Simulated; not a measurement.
# Quasi-harmonic thermodynamics of Y3ZrC (hypothetical, Pm-3m)

How much does Y3ZrC (hypothetical) expand with temperature? The crystal structure is hypothetical: it was made by swapping elements on a known structure type.

Main program and level: unnamed code; DFT PBEsol, scalar-relativistic, plane waves, PAW.

### Step 1. The starting structure

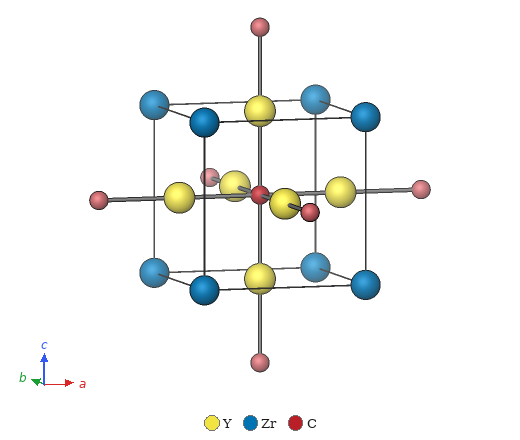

Start, viewed slightly off an axis; yttrium yellow, zirconium blue, carbon red. Some periodic images of atoms are drawn too.

### Step 2. A first coarse run

Before spending time, one coarse run tells the gap and the pressure of the starting cell.

input.yaml reads:

```yaml
crystal:
  lattice:
    - [4.91883, 0.0, 0.0]
    - [0.0, 4.91883, 0.0]
    - [0.0, 0.0, 4.91883]
  atoms:
    - { symbol: "Y", position: [0.5, 0.0, 0.5] }
    - { symbol: "Y", position: [0.5, 0.5, 0.0] }
    - { symbol: "Y", position: [0.0, 0.5, 0.5] }
    - { symbol: Zr, position: [0.0, 0.0, 0.0] }
    - { symbol: C, position: [0.5, 0.5, 0.5] }
kpoints:
  mp_grid: { grid: [4, 4, 4] }
hamiltonian:
  xc: pbesol
scf:
  occupations: { method: gaussian, width: 0.1 }
output:
  forces: true
  stress: true
  eigenvalues: true
```

The run is started by

```bash
dft run input.yaml --threads 4 --pin off --max-ram 16384MiB --backend cpu --events-out ev --progress --plain --runs-dir out
```

Numbers of over 12 decimals in the logs are rounded to 6 here.

The program printed:

```text
Engine: dft, aarch64-unknown-linux-gnu
Pseudopotentials: kind: paw
Pseudopotential: Y, paw, valence charge 11, recommended cutoff 420 eV (normal), Y.paw
Pseudopotential: Zr, paw, valence charge 12, recommended cutoff 420 eV (normal), Zr.paw
Pseudopotential: C, paw, valence charge 4, recommended cutoff 420 eV (normal), C.paw
Functional definition: PBEsol
  exchange = pbesol_x
  correlation = pbesol_c
Crystal: 5 atoms, lattice volume = 119.011 Å³
Basis set: ecut = 420 eV, 2325 PW (Γ), exchange–correlation on 72×72×72 points (8 copies of the dense FFT grid, shifted against one another)
Bands: 30, of which v1, the nominal top of the filled ones, is band 25 counted from 1 (24 counted from 0)
Symmetry: 48 space group operations
Space group: Pm-3m (ITA 221), of the structure as read, at distance tolerance 4.9e-5 Å
k-points: 10 of 64
Non-local potential: Y, projectors of the file, l = 0: 3, l = 1: 2, l = 2: 2, l = 3: 1
Non-local potential: Zr, projectors of the file, l = 0: 3, l = 1: 2, l = 2: 2, l = 3: 2
Non-local potential: C, projectors of the file, l = 0: 2, l = 1: 2, l = 2: 1
PAW form: soft (Blöchl's): semilocal exchange-correlation on the pseudo side does not see the compensation charge
PAW frozen core: Y, regenerated for the run's functional, and the local potential with it (the file was generated under x = pbe(κ = 0.804, μ = 0.219515), c = pbe(β = 0.066725))
PAW frozen core: Zr, regenerated for the run's functional, and the local potential with it (the file was generated under x = pbe(κ = 0.804, μ = 0.219515), c = pbe(β = 0.066725))
PAW frozen core: C, regenerated for the run's functional, and the local potential with it (the file was generated under x = pbe(κ = 0.804, μ = 0.219515), c = pbe(β = 0.066725))
PAW one-centre angular grid: Y, 590 points (default); XC on 64 Gauss nodes
PAW one-centre angular grid: Zr, 590 points (default); XC on 64 Gauss nodes
PAW one-centre angular grid: C, 110 points (default); XC on 64 Gauss nodes
Initial density: superposition of atomic densities (neutral atoms: chi_scale 0, normalization atom), corrected by the library's trained network
Initial wavefunctions: pseudopotential atomic-orbital guess
Functional: x = pbesol(κ = 0.804, μ = 0.123457), c = pbesol(β = 0.046)
SCF iter   1: F=—  HF=-15760.206815 eV  |F-HF|=—  |Δ(HF+E_count)|=         —  Δρ=6.59e-3  dr2=1.24e-1  ethr=1.77e-3  ⟨swp⟩=5.8  Hψ=1223  notcnv=0
preconditioner: auto → Kerker (q_TF=auto, 2.353 Å⁻¹)  [metal: Δε(μ)=0.039 eV  Ē_g=3.299 eV  σ=0.100 eV  W_gap=0.22  n_scr=26 (ndim 8)  ℏωp=14.0 eV  f_vac=0.000  D(μ)=10.35/eV (n_scr^D=122)]
SCF iter   2: F=—  HF=-15760.192980 eV  |F-HF|=—  |Δ(HF+E_count)|=   1.38e-2  Δρ=3.31e-3  dr2=2.83e-2  ethr=2.52e-4  ⟨swp⟩=1.2  Hψ=382  notcnv=0
SCF iter   3: F=—  HF=-15760.189863 eV  |F-HF|=—  |Δ(HF+E_count)|=   3.12e-3  Δρ=4.94e-4  dr2=3.91e-4  ethr=5.77e-5  ⟨swp⟩=2.0  Hψ=337  notcnv=0
SCF iter   4: F=—  HF=-15760.189854 eV  |F-HF|=—  |Δ(HF+E_count)|=   8.16e-6  Δρ=1.35e-4  dr2=2.02e-5  ethr=7.98e-7  ⟨swp⟩=2.0  Hψ=389  notcnv=0
SCF iter   5: F=—  HF=-15760.189869 eV  |F-HF|=—  |Δ(HF+E_count)|=   1.44e-5  Δρ=2.54e-5  dr2=1.31e-6  ethr=4.12e-8  ⟨swp⟩=2.0  Hψ=434  notcnv=0
SCF iter   6: F=-15760.189869 eV  HF=-15760.189869 eV  |F-HF|=6.24e-9  |Δ(HF+E_count)|=   1.47e-7  Δρ=5.22e-6  dr2=3.54e-8  ethr=2.04e-10  ⟨swp⟩=5.5  Hψ=1267  notcnv=0
SCF 1 converged in 6 iterations: F = -15760.189869 eV  dr2 = 3.54e-8
  greatest PAW one-centre occupation: 0.997 electrons in one spin orbital (limit 2), on the Zr atom at site 3 (counted from 0), in its partial waves of l = 0
SCF converged after 6 iterations
Free energy (F): -15760.189869 eV
Harris-Foulkes:  -15760.189869 eV  (|F-HF|=6.24e-9)
Internal energy: -15760.138187 eV  (E = F + TS)
E sigma→0 (E₀):  -15760.164028 eV
Entropy (-TS):   -0.051682 eV (-10.336 meV/atom)
Fermi energy:    10.771480 eV
--- Per-component energies (eV) ---
  E_band       = -413.645356
  E_kinetic    = 1336.067427
  E_local      = -2495.538190  (includes V_loc(G=0)·N_el)
  E_nonlocal   = 265.074257
  E_hartree    = 788.336550
  E_xc         = -723.067323
  E_vxc        = -843.916337  (∫ρ·V_xc dr)
  E_paw        = -11315.527432  (= ΣΔE_a)
  E_vpaw       = -252.003207  (= ΣTr[D̂ρ^β])
  E_aug_tail   = 0.000035  (compensation charges beyond the density's cutoff)
  E_ewald      = -3616.116651
  E_core_change = 0.633139  (= ΣΔE_core)
  E_smearing   = -0.051682  (= −TS)
  E_closure    = 0.000000  (closes the sum)
  Σ components = -15760.189869   (vs F -15760.189869, Δ=0.00e0)
--- Forces (eV/Å), atoms counted from 1 ---
  atom   1  Y     -0.00000000    -0.00000000    -0.00000000
  atom   2  Y      0.00000000    -0.00000000     0.00000000
  atom   3  Y      0.00000000     0.00000000     0.00000000
  atom   4  Zr    -0.00000000     0.00000000     0.00000000
  atom   5  C      0.00000000    -0.00000000    -0.00000000
  max |Σ_I F_I| component: 3.72e-29 eV/Å
--- Stress (GPa, compression-positive) ---
       -0.633551       0.000000       0.000000
        0.000000      -0.633551       0.000000
        0.000000       0.000000      -0.633551
  P = ⅓ Tr σ = -0.6336 GPa (-6.336 kbar)
--- Band table (eV; the first three rows and the last of 10) ---
  k-point 0: bands = [... 21 lower, 9.7471, 9.7471, 10.5463, 10.5463, 10.5463, 12.5457, 12.5457, 12.5457, ... 1 higher]
  k-point 1: bands = [... 21 lower, 9.7219, 9.7219, 10.0168, 10.7335, 10.7335, 11.9854, 12.5445, 12.5445, ... 1 higher]
  k-point 2: bands = [... 21 lower, 9.6722, 9.8218, 10.5473, 11.2007, 11.2292, 11.2292, 11.9197, 11.9197, ... 1 higher]
  k-point 9: bands = [... 21 lower, 10.3744, 10.3744, 10.3744, 11.6386, 11.6386, 11.6386, 11.7586, 11.7586, ... 1 higher]
```

It took 0.72 s on 4 threads of Arm Neoverse V2, shared host; peak memory 0.42 GiB; 2.3 s of CPU time.

Numbers from this step:

* pressure: -0.6336 GPa
* volume per atom: 23.80 Å³
* gap on the k-mesh: 0 eV

The start is under -0.63 GPa at this level and looks like a metal on this mesh.

### Step 3. Relaxation

The vibrations must be taken about the equilibrium of this functional, not about the starting cell, so the structure is relaxed.

input.yaml, as its differences from that of step 2:

```diff
@@ -12,3 +12,3 @@
 kpoints:
-  mp_grid: { grid: [4, 4, 4] }
+  mp_grid: { grid: [8, 8, 8] }
 hamiltonian:
@@ -21 +21,10 @@
   eigenvalues: true
+  write_density: true
+  write_potential: true
+  elf: true
+  volumetric_format: npy
+relax:
+  adjacent_minimum: "off"
+  f_tol: 0.005
+  max_steps: 80
+  cell: { stress_tol: 0.05 }
```

The program printed:

```text
[...]
Crystal: 5 atoms, lattice volume = 119.011 Å³
Basis set: ecut = 420 eV, 2325 PW (Γ), exchange–correlation on 72×72×72 points (8 copies of the dense FFT grid, shifted against one another)
Bands: 30, of which v1, the nominal top of the filled ones, is band 25 counted from 1 (24 counted from 0)
Symmetry: 48 space group operations
[...]
k-points: 35 of 512
[...]
SCF iter   1: F=—  HF=-15760.199692 eV  |F-HF|=—  |Δ(HF+E_count)|=         —  Δρ=6.97e-3  dr2=1.34e-1  ethr=1.77e-3  ⟨swp⟩=5.4  Hψ=4303  notcnv=0
[...]
SCF iter   6: F=-15760.181439 eV  HF=-15760.181439 eV  |F-HF|=9.87e-9  |Δ(HF+E_count)|=   2.94e-7  Δρ=5.61e-6  dr2=4.03e-8  ethr=2.04e-10  ⟨swp⟩=7.7  Hψ=6817  notcnv=0
SCF 1 converged in 6 iterations: F = -15760.181439 eV  dr2 = 4.03e-8
[...]
relax step   1: F+E_penalty+E_count = -15760.18143930 eV  Δ(F+E_penalty+E_count) = +0.000e0 eV  max|allowed force component| = 2.590e-29 eV/Å  Δτ_max = 0.0000 Å  P = -0.704 GPa  Ω = 119.011 Å³  (6 SCF iters, dr2 threshold 1.00e-7 eV, accepted)
Crystal: 5 atoms, lattice volume = 116.796 Å³
Basis set: ecut = 420 eV, 2301 PW (Γ), exchange–correlation on 72×72×72 points (8 copies of the dense FFT grid, shifted against one another)
[...]
iter 1 solved again at ethr=3.83e-5 eV; its pass at ethr=3.10e-3 eV (dr2=1.87e-2 eV) is discarded
[...]
SCF iter   6: F=-15760.182089 eV  HF=-15760.182089 eV  |F-HF|=2.61e-9  |Δ(HF+E_count)|=   2.56e-9  Δρ=1.40e-6  dr2=3.99e-9  ethr=2.44e-10  ⟨swp⟩=5.8  Hψ=6173  notcnv=0
SCF 2 converged in 6 iterations: F = -15760.182089 eV  dr2 = 3.99e-9
relax step   2: F+E_penalty+E_count = -15760.18208867 eV  Δ(F+E_penalty+E_count) = -6.494e-4 eV  max|allowed force component| = 3.008e-29 eV/Å  Δτ_max = 0.0000 Å  P = +0.719 GPa  Ω = 116.796 Å³  energy of the carried Pulay correction = +6.204e-4 eV  (6 SCF iters, dr2 threshold 5.00e-7 eV, accepted)
Crystal: 5 atoms, lattice volume = 117.904 Å³
[...]
SCF iter   6: F=-15760.184220 eV  HF=-15760.184220 eV  |F-HF|=2.07e-10  |Δ(HF+E_count)|=   3.37e-9  Δρ=5.63e-7  dr2=5.07e-10  ethr=7.57e-11  ⟨swp⟩=5.2  Hψ=6019  notcnv=0
SCF 3 converged in 6 iterations: F = -15760.184220 eV  dr2 = 5.07e-10
relax step   3: F+E_penalty+E_count = -15760.18422044 eV  Δ(F+E_penalty+E_count) = -2.132e-3 eV  max|allowed force component| = 1.567e-29 eV/Å  Δτ_max = 0.0000 Å  P = -0.008 GPa  Ω = 117.904 Å³  energy of the carried Pulay correction = +3.084e-4 eV  (6 SCF iters, dr2 threshold 5.00e-7 eV, accepted)
[...]
SCF iter   1: F=—  HF=-15760.183957 eV  |F-HF|=—  |Δ(HF+E_count)|=         —  Δρ=1.25e-5  dr2=5.00e-8  ethr=3.09e-7  ⟨swp⟩=2.9  Hψ=6903  notcnv=0
eigensolver tolerance schedule: the retry pair's looser diagonalisation over-reported the residual by 3029.28 of it (diagonalisation noise at 0.43 of the residual, at the tolerance the schedule requests for it); recorded, not acted on — ethr = c·dr2/N_el stays at c = 1.0e-1
[...]
SCF iter   2: F=—  HF=-15760.183971 eV  |F-HF|=—  |Δ(HF+E_count)|=   1.38e-5  Δρ=6.54e-6  dr2=7.06e-9  ethr=1.02e-10  ⟨swp⟩=2.6  Hψ=2071  notcnv=0
[...]
SCF iter   8: F=-15760.183971 eV  HF=-15760.183971 eV  |F-HF|=3.64e-12  |Δ(HF+E_count)|=  3.64e-12  Δρ=2.27e-10  dr2=7.94e-17  ethr=1.00e-12  ⟨swp⟩=2.0  Hψ=3092  notcnv=0
SCF 4 converged in 8 iterations: F = -15760.183971 eV  dr2 = 7.94e-17
relax step   4: F+E_penalty+E_count = -15760.18397062 eV  Δ(F+E_penalty+E_count) = +2.498e-4 eV  max|allowed force component| = 4.549e-30 eV/Å  Δτ_max = 0.0000 Å  P = -0.011 GPa  Ω = 117.904 Å³  stress off target by 1.10e-2 GPa  SCF on the basis re-selected at this cell (its energy is not comparable with the rows above)  (8 SCF iters)
basis re-selected at this cell: Δ(F+E_penalty+E_count) = +2.498e-4 eV, ΔP = -0.003 GPa vs the last step (what re-selecting the basis moved, of the pressure what is left beyond the Pulay correction that the steps carried, after the strain that the cell walked since its last selection, with what the two solves' SCF thresholds leave and, on support functions, any second-order correction that the steps lacked; it is no m [...]
SCF converged after 8 iterations
Free energy (F): -15760.183971 eV
[...]
Internal energy: -15760.130341 eV  (E = F + TS)
E sigma→0 (E₀):  -15760.157156 eV
Entropy (-TS):   -0.053629 eV (-10.726 meV/atom)
Fermi energy:    10.881265 eV
[...]
--- Stress (GPa, compression-positive) ---
       -0.011047       0.000000       0.000000
        0.000000      -0.011047       0.000000
        0.000000       0.000000      -0.011047
  P = ⅓ Tr σ = -0.0110 GPa (-0.110 kbar)
--- Band table (eV; the first three rows and the last of 35) ---
  k-point 0: bands = [... 21 lower, 9.8485, 9.8485, 10.6952, 10.6952, 10.6952, 12.6770, 12.6770, 12.6770, ... 1 higher]
  k-point 1: bands = [... 21 lower, 9.8507, 9.9181, 10.3841, 10.7275, 10.7275, 12.5160, 12.7234, 12.7234, ... 1 higher]
  k-point 2: bands = [... 21 lower, 9.8412, 9.8412, 10.1208, 10.8659, 10.8659, 12.1087, 12.6830, 12.6830, ... 1 higher]
  k-point 34: bands = [... 21 lower, 10.4889, 10.4889, 10.4889, 11.7844, 11.7844, 11.7844, 11.8844, 11.8844, ... 1 higher]
--- Relaxed structure (3 steps of the walk, 3 accepted, 1 SCFs on fresh bases) ---
  F+E_penalty+E_count = -15760.18397062 eV   max|allowed force component| = 4.549e-30 eV/Å   (the final SCF, on the basis selected at the relaxed cell)
  cell:  # Å, volume = 117.9045 Å³
    - [4.903544, 0, 0]
    - [0, 4.903544, 0]
    - [0, 0.0, 4.903544]
  atoms:
    - { symbol: Y, position: [0.5, 0, 0.5] }
    - { symbol: Y, position: [0.5, 0.5, 0] }
    - { symbol: Y, position: [0, 0.5, 0.5] }
    - { symbol: Zr, position: [0, 0, 0] }
    - { symbol: C, position: [0.5, 0.5, 0.5] }
```

Run time: 7.8 s. Hardware: 4 threads; peak memory 0.51 GiB.

Step by step:

| step | energy less that of the first step (eV) | largest force component (eV/Å) | pressure (GPa) | volume (Å³) |
| --- | --- | --- | --- | --- |
| 1 | 0.0000 | 0.0000 | -0.70 | 119.01 |
| 2 | -0.0006 | 0.0000 | 0.72 | 116.80 |
| 3 | -0.0028 | 0.0000 | -0.01 | 117.90 |
| 4* | -0.0025 | 0.0000 | -0.01 | 117.90 |

Relaxation steps marked * repeat the geometry before them on a plane-wave basis chosen anew for their cell, so energy and pressure can jump there.

Forces are held to the 48 operations that the run works with; a distortion that breaks them can't arise in this run.

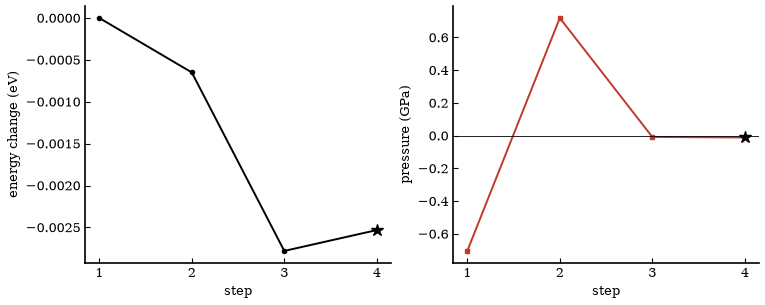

Energy and pressure along the relaxation. Stars mark steps on a basis chosen anew.

| conventional cell, symmetrised | before | after | change |
| --- | --- | --- | --- |
| a (Å) | 4.919 | 4.904 | -0.3 % |
| b (Å) | 4.919 | 4.904 | -0.3 % |
| c (Å) | 4.919 | 4.904 | -0.3 % |
| volume (Å³/atom) | 23.80 | 23.58 | -0.9 % |

Final coordinates:

```cif
data_structure
_symmetry_space_group_name_H-M 'P 1'
_symmetry_Int_Tables_number 1
_cell_length_a 4.9035
_cell_length_b 4.9035
_cell_length_c 4.9035
_cell_angle_alpha 90.000
_cell_angle_beta 90.000
_cell_angle_gamma 90.000
_cell_volume 117.90
loop_
_atom_site_label
_atom_site_type_symbol
_atom_site_fract_x
_atom_site_fract_y
_atom_site_fract_z
_atom_site_occupancy
Y1 Y 0.50000 0.00000 0.50000 1
Y2 Y 0.50000 0.50000 0.00000 1
Y3 Y 0.00000 0.50000 0.50000 1
Zr4 Zr 0.00000 0.00000 0.00000 1
C5 C 0.50000 0.50000 0.50000 1
```

This step gave:

```yaml
pressure: -0.01105 GPa
volume_per_atom: 23.58 Å³
```

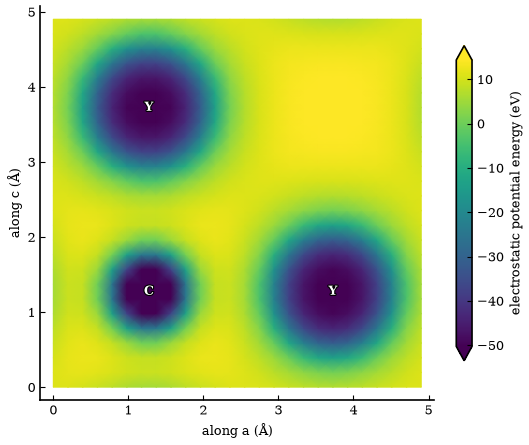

Electrostatic potential energy in the ac plane at fractional y = 0.500, with atoms of Y and C within 0.2 Å of it. With pseudopotentials it is smooth inside the atoms' cores, unlike the true potential. The map starts off the cell's origin, so that atoms lie inside it.

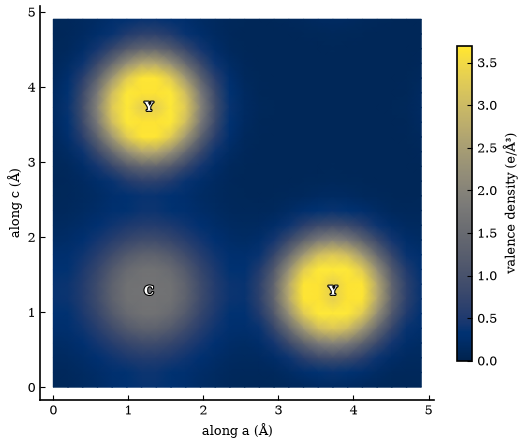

Valence density in the ac plane at fractional y = 0.500, with atoms of Y and C within 0.2 Å of it. It is the smooth field of the valence electrons, not physical close to the nuclei. The map starts off the cell's origin, so that atoms lie inside it.

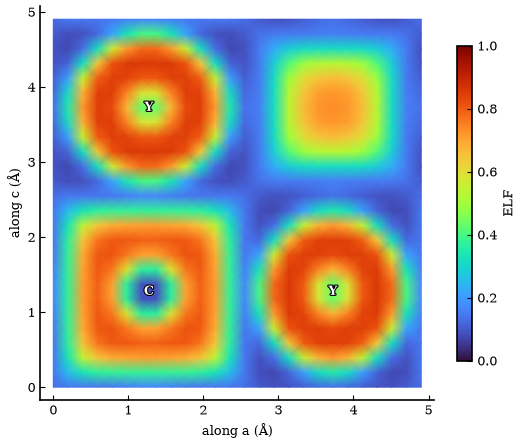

ELF in the ac plane at fractional y = 0.500, with atoms of Y and C within 0.2 Å of it. It is the smooth field of the valence electrons, not physical close to the nuclei. The map starts off the cell's origin, so that atoms lie inside it.

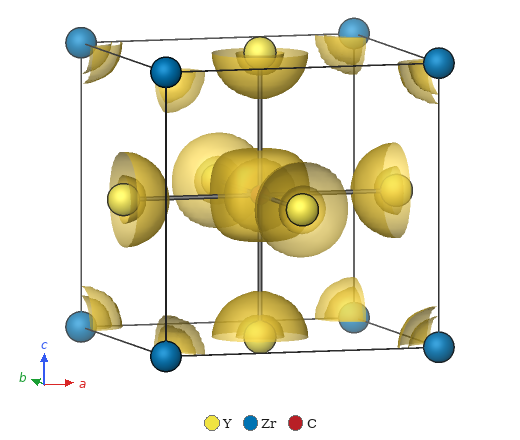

Surface of ELF = 0.78.

The relaxation ends with a pressure of -0.01 GPa.

### Step 4. Relaxing to small residual forces and stress

The relaxation is repeated with tighter thresholds on force and stress, since phonons are sensitive to what is left; a change of mesh or smearing in the input moves the cell too.

input.yaml reads:

```yaml
crystal:
  lattice:
    - [4.9035439828, 0.0, 0.0]
    - [0.0, 4.9035439828, 0.0]
    - [0.0, 0.0, 4.9035439828]
  atoms:
    - { symbol: "Y", position: [0.5, 0.0, 0.5] }
    - { symbol: "Y", position: [0.5, 0.5, 0.0] }
    - { symbol: "Y", position: [0.0, 0.5, 0.5] }
    - { symbol: Zr, position: [0.0, 0.0, 0.0] }
    - { symbol: C, position: [0.5, 0.5, 0.5] }
kpoints:
  mp_grid: { grid: [8, 8, 8] }
hamiltonian:
  xc: pbesol
scf:
  occupations: { method: methfessel_paxton, width: 0.2 }
output:
  forces: true
  stress: true
  eigenvalues: true
relax:
  adjacent_minimum: "off"
  f_tol: 0.001
  max_steps: 60
  cell: { stress_tol: 0.01 }
```

The program printed:

```text
[...]
Crystal: 5 atoms, lattice volume = 117.904 Å³
Basis set: ecut = 420 eV, 2325 PW (Γ), exchange–correlation on 72×72×72 points (8 copies of the dense FFT grid, shifted against one another)
Bands: 30, of which v1, the nominal top of the filled ones, is band 25 counted from 1 (24 counted from 0)
Symmetry: 48 space group operations
[...]
k-points: 35 of 512
[...]
--- Relaxed structure (3 steps of the walk, 3 accepted, 1 SCFs on fresh bases) ---
[...]
cell:  # Å, volume = 117.8332 Å³
    - [4.902556, 0, 0]
    - [0, 4.902556, 0]
    - [0, 0, 4.902556]
  atoms:
    - { symbol: Y, position: [0.5, 0, 0.5] }
    - { symbol: Y, position: [0.5, 0.5, 0] }
    - { symbol: Y, position: [0, 0.5, 0.5] }
    - { symbol: Zr, position: [0, 0, 0] }
    - { symbol: C, position: [0.5, 0.5, 0.5] }
[key lines of the parts left out:]
SCF converged after 7 iterations
Free energy (F): -15760.162936 eV
Fermi energy:    10.893178 eV
P = ⅓ Tr σ = -0.0002 GPa (-0.002 kbar)
```

Wall time 6.8 s (4 threads); peak memory 0.51 GiB; 26 s of CPU time.

Little changed from the start: no atom moved by 0.005 Å and no cell edge by 0.1 %.

Numbers from this step:

| Item | Value |
| --- | --- |
| pressure | -1.80e-4 GPa |
| volume per atom | 23.57 Å³ |

The residual pressure is -1.8e-4 GPa, small enough for phonons.

### Step 5. A faulty attempt

This input was changed on purpose, to see how the program answers.

input.yaml reads:

```yaml
crystal:
  lattice:
    - [4.902556353, 0.0, 0.0]
    - [0.0, 4.902556353, 0.0]
    - [0.0, 0.0, 4.902556353]
  atoms:
    - { symbol: "Y", position: [0.5, 0.0, 0.5] }
    - { symbol: "Y", position: [0.5, 0.5, 0.0] }
    - { symbol: "Y", position: [0.0, 0.5, 0.5] }
    - { symbol: Zr, position: [0.0, 0.0, 0.0] }
    - { symbol: C, position: [0.5, 0.5, 0.5] }
kpoints:
  mp_grid: { grid: [9, 9, 9] }
hamiltonian:
  xc: pbesol
scf:
  occupations: { method: methfessel_paxton, width: 0.2 }
  max_iter: 100
output:
  eigenvalues: true
phonons:
  supercell: [2, 2, 2]
  thermal_expansion: {}
```

The program printed:

```text
Error: 3 input errors — fix all and re-run
  1. invalid value for `phonons.supercell`: axis 0: the count 2 must divide kpoints.mp_grid.grid dimension 9 — the displaced supercells solve the k-mesh folded onto them, whose points must be the deck's own; the next dimension that the batch's repeats divide is 10
  2. invalid value for `phonons.supercell`: axis 1: the count 2 must divide kpoints.mp_grid.grid dimension 9 — the displaced supercells solve the k-mesh folded onto them, whose points must be the deck's own; the next dimension that the batch's repeats divide is 10
  3. invalid value for `phonons.supercell`: axis 2: the count 2 must divide kpoints.mp_grid.grid dimension 9 — the displaced supercells solve the k-mesh folded onto them, whose points must be the deck's own; the next dimension that the batch's repeats divide is 10
```

Elapsed: 0.02 s, on 4 threads; peak memory 0.031 GiB.

The input was rejected at the start.

The program's message: “Error: 3 input errors — fix all and re-run
  1. invalid value for `phonons.supercell`: axis 0: the count 2 must divide kpoints.mp_grid.grid dimension 9 — the displaced supercells solve the k-mesh fold …”

The fault put into the input: a k mesh that the supercell doesn't divide.

(Continued in part 2 of 2.)

[Logs are printed without paths, hosts, clocks, repeated set-up lines and the standing remarks that a program may print on its own settings, such as how far it seeks lower states.]

[Hosts, paths, dates, database ids (printed as entryN), source tags and the programs' standing remarks are cut or masked in the printed files.]

[A step with changed settings may run another functional than the one named; its input shows which.]
